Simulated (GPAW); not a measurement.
**CO/W(110): work function by functional and basis**

How far do functional and basis move the work function of CO/W(110)?

Method: GPAW, PAW setups; slab in vacuum, relaxation, in the first sound run; inputs show where later runs differ, in GPAW 26.7.0.

## 1. Set-up

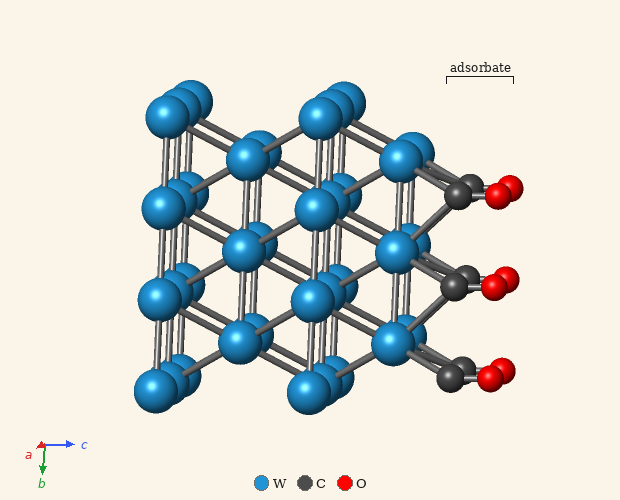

The cell as given, from the side, with the c axis across the page (tungsten blue, carbon dark grey, oxygen red). 2×3×1 cells are drawn. Some periodic images of atoms are drawn too.

The cell holds 6 atoms: 4 W, 1 C and 1 O. Its edges and angles: a = 2.737 Å, b = 2.737 Å, c = 25.695 Å, α = 90.0°, β = 90.0°, γ = 70.5°. Vacuum lies along c.

## 2. Relaxing the atoms

Forces are removed first; all later runs use this geometry. The lowest 2 atoms are held at bulk positions and keep their forces.

Input file run.py:

```python
import json
import numpy as np
from ase import Atoms
from ase.constraints import FixAtoms
from ase.optimize import BFGS
from gpaw import GPAW, PW

slab = Atoms(
    ['W', 'W', 'W', 'W', 'C', 'O'],
    positions=[
        [0.00000, 0.00000, 8.00000],
        [2.23446, -0.00000, 10.23446],
        [0.00000, 0.00000, 12.46891],
        [2.23446, -0.00000, 14.70337],
        [3.75389, -0.00000, 16.53524],
        [3.75389, -0.00000, 17.69524]],
    cell=[[2.23446, -1.58, 0.0], [2.23446, 1.58, 0.0], [0.0, 0.0, 25.69524]],
    pbc=[True, True, False])

slab.calc = GPAW(mode=PW(500), xc='PBE', kpts={'size': (12, 12, 1), 'gamma': True},
                 occupations={'name': 'fermi-dirac', 'width': 0.1}, nbands='160%',
                 convergence={'density': 1e-05}, maxiter=200,
                 poissonsolver={'dipolelayer': 'xy'},
                 symmetry={'tolerance': 1e-3, 'extra_ids': [1, 1, 0, 0, 0, 0]}, txt='slab.txt')
result = {}
slab.set_constraint(FixAtoms([0, 1]))
path = []
opt = BFGS(slab, maxstep=0.2)
opt.attach(lambda: path.append((slab.get_potential_energy(), slab.positions.tolist(), slab.get_forces().tolist())))
result['relaxed'] = bool(opt.run(fmax=0.03, steps=40))
result['path'] = path
energy = slab.get_potential_energy()
fermi = slab.calc.get_fermi_level()
v = slab.calc.get_electrostatic_potential().mean((0, 1)) - fermi
n = slab.calc.get_pseudo_density().mean((0, 1))
L = slab.cell[2, 2]
z = np.arange(len(v)) * L / len(v)
low, high = slab.positions[:, 2].min(), slab.positions[:, 2].max()
below, above = np.interp([low - 5.8, high + 5.8], z, v)
slopes = [np.interp(x, z, np.gradient(v, z)) for x in (low - 5.8, high + 5.8)]
eps = np.array([[slab.calc.get_eigenvalues(k, s) for k in range(len(slab.calc.get_ibz_k_points()))]
                for s in range(slab.calc.get_number_of_spins())]) - fermi
top, bottom = eps[eps < 0].max(), eps[eps > 0].min()
dipole = slab.get_dipole_moment()[2]
print(f'energy {energy:.4f} eV, Fermi level {fermi:.4f} eV, dipole {dipole:.5f} e A')
print(f'potential 5.8 A off the faces, from the Fermi level: lower {below:.4f} eV, upper {above:.4f} eV')
print(f'slope of the potential there: lower {slopes[0]:.5f}, upper {slopes[1]:.5f} eV/A')
print(f'nearest levels on the mesh: {top:.4f} and {bottom:.4f} eV')
print('magnetic moment', round(slab.get_magnetic_moment(), 3))
result.update(energy=energy, fermi=fermi, dipole=dipole, below=below, above=above, slopes=slopes, edges=[top, bottom],
              z=z.tolist(), v=v.tolist(), n=n.tolist(), positions=slab.positions.tolist(),
              forces=slab.get_forces(apply_constraint=False).tolist(), moments=slab.get_magnetic_moments().tolist())
json.dump(result, open('result.json', 'w'))
```

The run is started by

```console
$ OMP_NUM_THREADS=1 OPENBLAS_NUM_THREADS=1 python run.py
```

What it wrote:

```text
Step          Energy          fmax
BFGS:    0      -59.162055        2.815266
BFGS:    1      -59.221053        3.283669
BFGS:    2      -59.353228        1.969463
BFGS:    3      -59.487591        1.248082
BFGS:    4      -59.515725        0.809093
BFGS:    5      -59.566030        0.597028
BFGS:    6      -59.580432        0.637928
BFGS:    7      -59.588334        0.562794
BFGS:    8      -59.611681        0.376941
BFGS:    9      -59.614698        0.352747
BFGS:   10      -59.621521        0.263514
BFGS:   11      -59.628836        0.273737
BFGS:   12      -59.635889        0.215031
BFGS:   13      -59.638912        0.166351
BFGS:   14      -59.640375        0.153101
BFGS:   15      -59.643681        0.236114
[...]
BFGS:   22      -59.681406        0.351475
BFGS:   23      -59.686555        0.193601
BFGS:   24      -59.687494        0.125761
BFGS:   25      -59.688174        0.037269
BFGS:   26      -59.688230        0.036199
BFGS:   27      -59.688460        0.063617
BFGS:   28      -59.688719        0.042195
BFGS:   29      -59.688923        0.027564
energy -59.6531 eV, Fermi level 2.3378 eV, dipole -0.07784 e A
potential 5.8 A off the faces, from the Fermi level: lower 4.8847 eV, upper 6.8826 eV
slope of the potential there: lower -0.00048, upper 0.00010 eV/A
nearest levels on the mesh: -0.0085 and 0.0409 eV
magnetic moment 0.0
```

Wall time 2.3 h (1 thread of Arm Neoverse V1, shared host); peak memory 0.42 GiB.

Step by step (22 of 30):

```tsv
step	energy less that of the first step (eV)	largest force (eV/Å)
1	0.0000	2.8153
2	-0.0591	3.2837
4	-0.3242	1.2481
5	-0.3528	0.8091
7	-0.4186	0.6379
8	-0.4268	0.5628
9	-0.4513	0.3769
11	-0.4616	0.2635
12	-0.4692	0.2737
13	-0.4766	0.2150
15	-0.4813	0.1531
16	-0.4848	0.2361
18	-0.5022	0.4557
19	-0.5117	0.3958
20	-0.5177	0.2674
22	-0.5245	0.2163
23	-0.5252	0.3515
24	-0.5300	0.1936
26	-0.5317	0.0373
27	-0.5318	0.0362
29	-0.5324	0.0422
30	-0.5326	0.0276
```

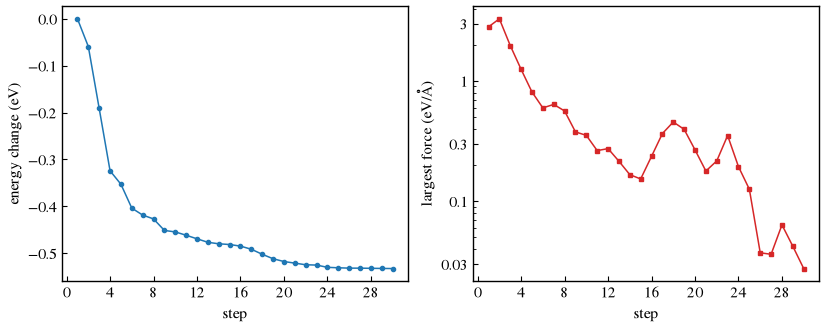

Energy and largest force along the relaxation.

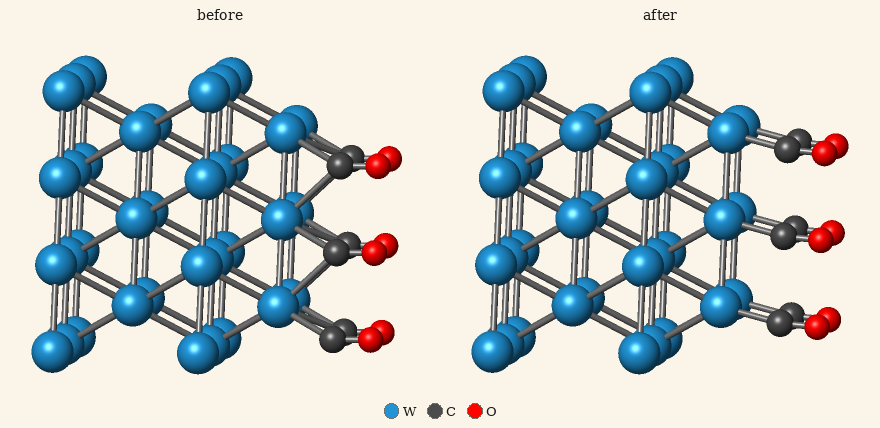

Before and after, at one scale.

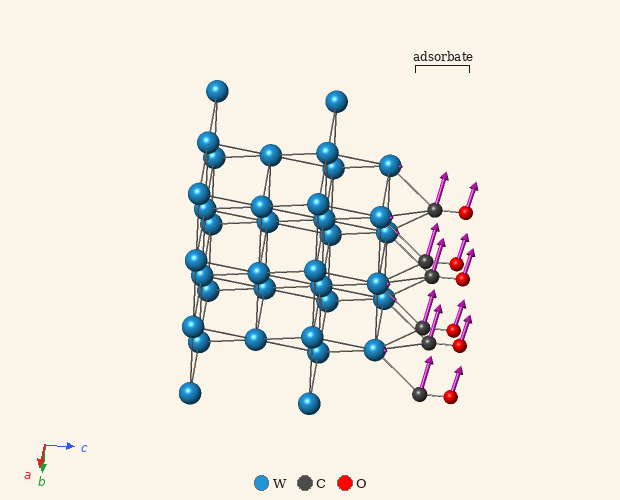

Displacements in the relaxation, exaggerated; the longest in the cell stands for 0.79 Å. 2×3×1 cells are drawn. Some periodic images of atoms are drawn too.

The atoms that moved most (Å):

```tsv
atom	dx	dy	dz	length
C5	-0.777	0.000	0.146	0.791
O6	-0.611	0.000	0.137	0.626
W4	-0.001	0.000	0.081	0.081
W3	0.000	0.000	0.037	0.037
```

The relaxed structure:

```cif
data_structure
_symmetry_space_group_name_H-M 'P 1'
_symmetry_Int_Tables_number 1
_cell_length_a 2.7366
_cell_length_b 2.7366
_cell_length_c 25.6952
_cell_angle_alpha 90.000
_cell_angle_beta 90.000
_cell_angle_gamma 70.529
_cell_volume 181.43
loop_
_atom_site_label
_atom_site_type_symbol
_atom_site_fract_x
_atom_site_fract_y
_atom_site_fract_z
_atom_site_occupancy
W1 W 0.00000 0.00000 0.31134 1
W2 W 0.50000 0.50000 0.39830 1
W3 W 0.00011 0.00011 0.48671 1
W4 W 0.49982 0.49982 0.57536 1
C5 C 0.66609 0.66609 0.64921 1
O6 O 0.70325 0.70325 0.69399 1
```

Numbers from this step:

```yaml
dipole_along_the_normal: -0.07784 e·Å
levels_nearest_the_fermi_level_on_the_mesh: -0.008545, 0.04087 eV from the Fermi level
upper_work_function: 6.883 eV
lower_work_function: 4.885 eV
```

The electrostatic potential energy of an electron (without an applied field's), less the Fermi level, planar mean oscillates, so the rows of the table below give means over windows of 2.24 Å about each position, cut where the curve ends. Its maxima inside the range that stand out by 2 % of the span (Å: eV): 9.1: -2.74, 11.3: -2.55, 13.6: -2.33, 16.0: -0.712, 17.3: -1.31. Its minima: 8.0: -29.3, 10.3: -29.7, 12.5: -29.5, 14.8: -29.5, 16.7: -12.1, 17.8: -9.51.

The electrostatic potential energy of an electron (without an applied field's), less the Fermi level, planar mean by z; means over each step:

```tsv
z (Å)	electrostatic potential energy of an electron (without an applied field's), less the Fermi level, planar mean (eV)
1.12	4.97
3.36	4.88
5.60	4.26
7.84	-13.9
10.08	-14.7
12.32	-14.5
14.56	-14.4
16.80	-5.24
19.04	4.79
21.28	6.88
23.52	6.88
```

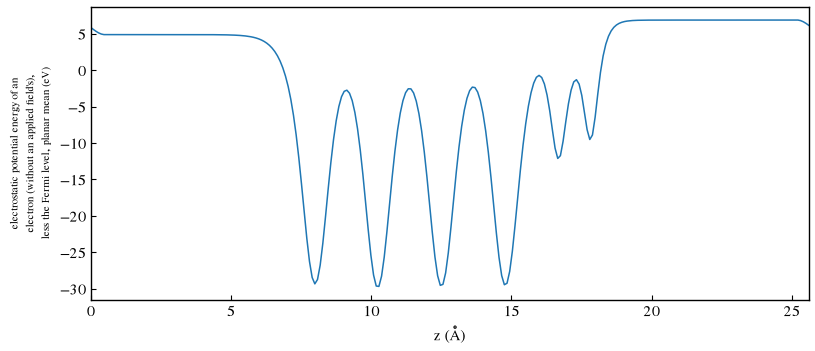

Electrostatic potential energy of an electron (without an applied field's), less the Fermi level, planar mean against z.

The pseudo valence density, planar mean oscillates, so the rows of the table below give means over windows of 2.28 Å about each position, cut where the curve ends. Its maxima inside the range that stand out by 2 % of the span (Å: e/Å³): 8.0: 1.86, 10.3: 1.84, 12.6: 1.83, 14.8: 1.83, 17.9: 0.941. Its minima: 9.1: 0.355, 11.4: 0.337, 13.7: 0.336, 15.8: 0.324.

Pseudo valence density, planar mean against z; means over each step:

```tsv
z (Å)	pseudo valence density, planar mean (e/Å³)
3.42	1.1e-4
5.70	0.0256
7.98	0.845
10.26	0.873
12.54	0.870
14.82	0.861
17.10	0.565
19.38	0.0598
21.66	6.0e-6
```

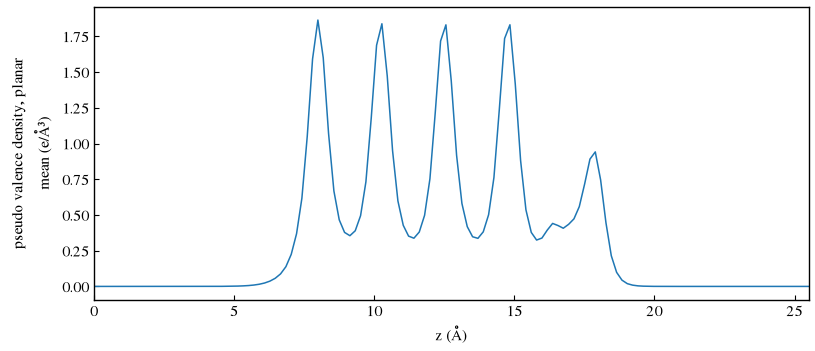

Pseudo valence density, planar mean, plotted against z.

The relaxation lowered the energy of the cell by 0.533 eV (energies extrapolated to zero smearing; the optimiser's log prints free energies). The largest force left on a free atom is 0.028 eV/Å.

## 3. Plane waves, PBE

The work function is the vacuum plateau of the electrostatic potential less the Fermi level; a dipole layer lets the two faces have plateaus of their own.

This step: GPAW, PAW setups; slab in vacuum (GPAW 26.7.0).

run.py, as its differences from that of step 2:

```diff
@@ -3,4 +3,2 @@
 from ase import Atoms
-from ase.constraints import FixAtoms
-from ase.optimize import BFGS
 from gpaw import GPAW, PW
@@ -12,6 +10,6 @@
         [2.23446, -0.00000, 10.23446],
-        [0.00000, 0.00000, 12.46891],
-        [2.23446, -0.00000, 14.70337],
-        [3.75389, -0.00000, 16.53524],
-        [3.75389, -0.00000, 17.69524]],
+        [0.00049, -0.00000, 12.50608],
+        [2.23364, -0.00000, 14.78398],
+        [2.97670, 0.00000, 16.68159],
+        [3.14277, -0.00000, 17.83236]],
     cell=[[2.23446, -1.58, 0.0], [2.23446, 1.58, 0.0], [0.0, 0.0, 25.69524]],
@@ -23,10 +21,4 @@
                  poissonsolver={'dipolelayer': 'xy'},
-                 symmetry={'tolerance': 1e-3, 'extra_ids': [1, 1, 0, 0, 0, 0]}, txt='slab.txt')
+                 symmetry={'tolerance': 1e-3}, txt='slab.txt')
 result = {}
-slab.set_constraint(FixAtoms([0, 1]))
-path = []
-opt = BFGS(slab, maxstep=0.2)
-opt.attach(lambda: path.append((slab.get_potential_energy(), slab.positions.tolist(), slab.get_forces().tolist())))
-result['relaxed'] = bool(opt.run(fmax=0.03, steps=40))
-result['path'] = path
 energy = slab.get_potential_energy()
```

What it wrote:

```text
energy -59.6531 eV, Fermi level 2.3377 eV, dipole -0.07795 e A
potential 5.8 A off the faces, from the Fermi level: lower 4.8847 eV, upper 6.8829 eV
slope of the potential there: lower -0.00047, upper 0.00009 eV/A
nearest levels on the mesh: -0.0086 and 0.0410 eV
magnetic moment 0.0
```

Elapsed: 5.1 min, on 1 thread; peak memory 0.41 GiB.

Numbers from this step:

* dipole along the normal: -0.07795 e·Å
* levels nearest the Fermi level on the mesh: -0.008647, 0.04096 eV from the Fermi level

The electrostatic potential energy of an electron (without an applied field's), less the Fermi level, planar mean oscillates, so the rows of the table below give means over windows of 2.24 Å about each position, cut where the curve ends. Its maxima inside the range that stand out by 2 % of the span (Å: eV): 9.1: -2.75, 11.3: -2.55, 13.6: -2.32, 16.0: -0.712, 17.3: -1.31. Its minima: 8.0: -29.3, 10.3: -29.7, 12.5: -29.5, 14.8: -29.4, 16.7: -12.1, 17.8: -9.51.

The electrostatic potential energy of an electron (without an applied field's), less the Fermi level, planar mean by z; means over each step:

```tsv
z (Å)	electrostatic potential energy of an electron (without an applied field's), less the Fermi level, planar mean (eV)
1.12	4.97
3.36	4.88
5.60	4.26
7.84	-13.9
10.08	-14.7
12.32	-14.5
14.56	-14.4
16.80	-5.24
19.04	4.79
21.28	6.88
23.52	6.88
```

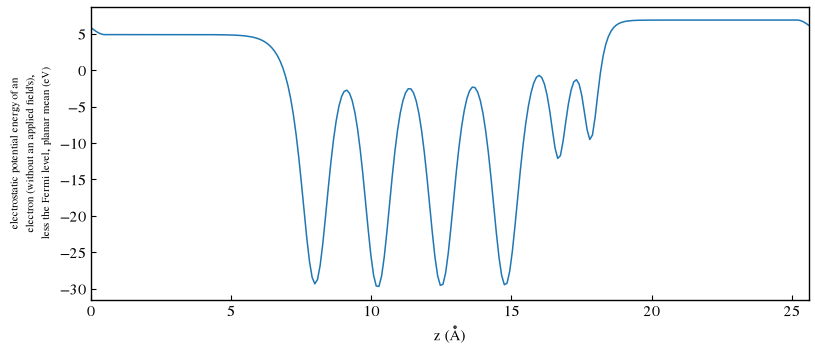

Electrostatic potential energy of an electron (without an applied field's), less the Fermi level, planar mean against z.

The pseudo valence density, planar mean oscillates, so the rows of the table below give means over windows of 2.28 Å about each position, cut where the curve ends. Its maxima inside the range that stand out by 2 % of the span (Å: e/Å³): 8.0: 1.86, 10.3: 1.84, 12.6: 1.83, 14.8: 1.83, 17.9: 0.941. Its minima: 9.1: 0.355, 11.4: 0.337, 13.7: 0.336, 15.8: 0.324.

Pseudo valence density, planar mean against z; means over each step:

```tsv
z (Å)	pseudo valence density, planar mean (e/Å³)
3.42	1.1e-4
5.70	0.0256
7.98	0.845
10.26	0.873
12.54	0.870
14.82	0.861
17.10	0.565
19.38	0.0598
21.66	6.0e-6
```

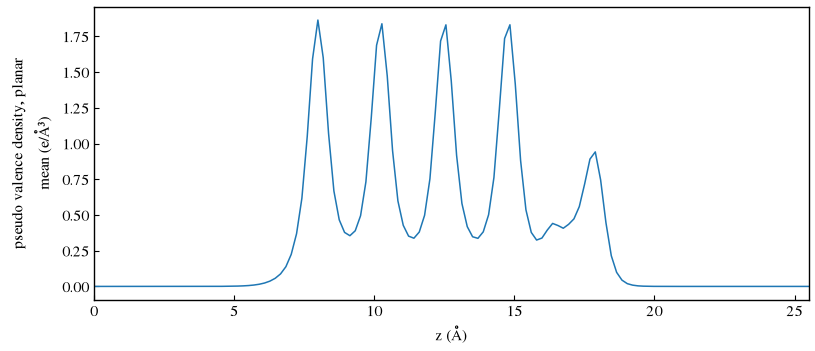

Pseudo valence density, planar mean against z.

Force by atom:

```tsv
atom	x (eV/Å)	y (eV/Å)	z (eV/Å)	size
W1	-0.001	0.000	0.397	0.397
W2	0.022	0.000	-0.267	0.267
W3	0.002	0.000	-0.001	0.002
W4	-0.020	0.000	-0.018	0.027
C5	0.000	0.000	-0.005	0.005
O6	-0.004	0.000	-0.028	0.028
```

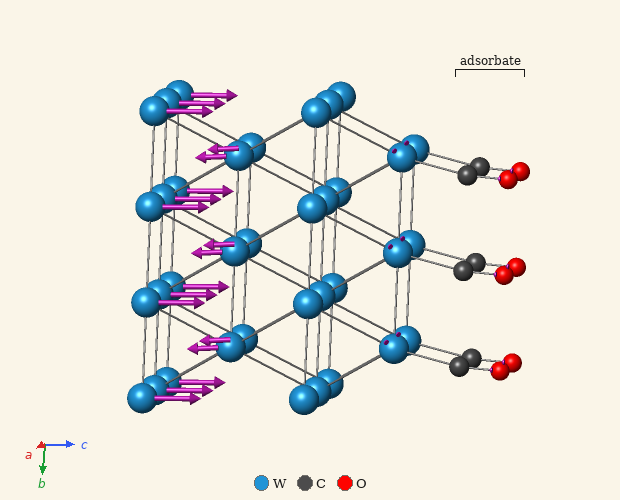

Force as arrows, the longest 0.397 eV/Å. 2×3×1 cells are drawn. Some periodic images of atoms are drawn too.

The potential is flat to 4.7e-4 eV/Å where it is read, so the vacuum is wide enough.

[end of part 1 of 3]

[Logs are printed without paths, hosts, clocks, repeated set-up lines and the standing remarks that a program may print on its own settings, such as how far it seeks lower states.]

[Hosts, paths, dates, database ids (printed as entryN), source tags and the programs' standing remarks are cut or masked in the printed files.]
